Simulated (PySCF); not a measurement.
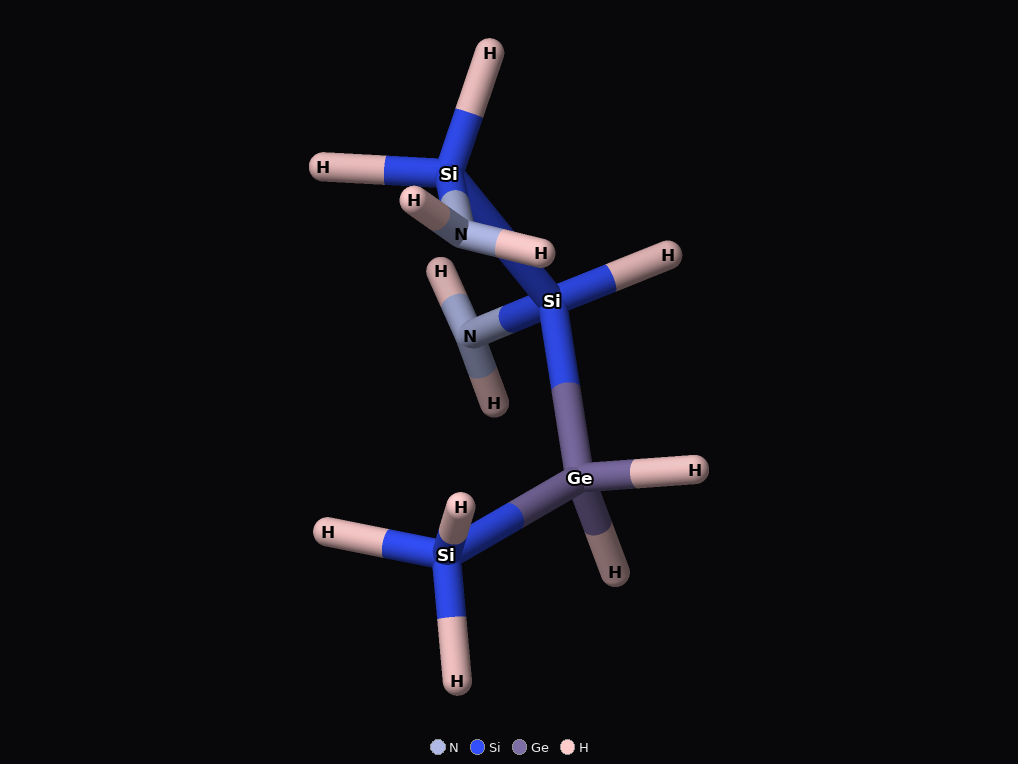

Computed geometry: GFN2-xTB optimisation. No frequency run is at hand to confirm it as a minimum. Level of theory: ωB97X-D/def2-SVPD, gas phase (PySCF 2.14.0). Excitations: vertical, linear response.

Q: What is the lowest vertical singlet excitation?

A: 5.41 eV.

Q: What is the mean static polarisability?

A: 135.2 bohr³.

Q: What is the LUMO energy (Kohn–Sham orbital)?

A: 0.81 eV.

Q: Give the brightest of the 8 lowest singlets at this level.

A: 7.09 eV.

The geometry is semi-empirical. Around Ge, Si such bond lengths and angles can be off by a tenth of an ångström or more and by several degrees, and values that hang on the shape move with them.

The TDDFT wB97X-D/def2-SVPD run behind this (18 atoms in its input) took 2.9 min on one thread of Intel Xeon at 2.5 GHz, with a peak memory of 1.1 GiB. The host was shared, so the time is rough.
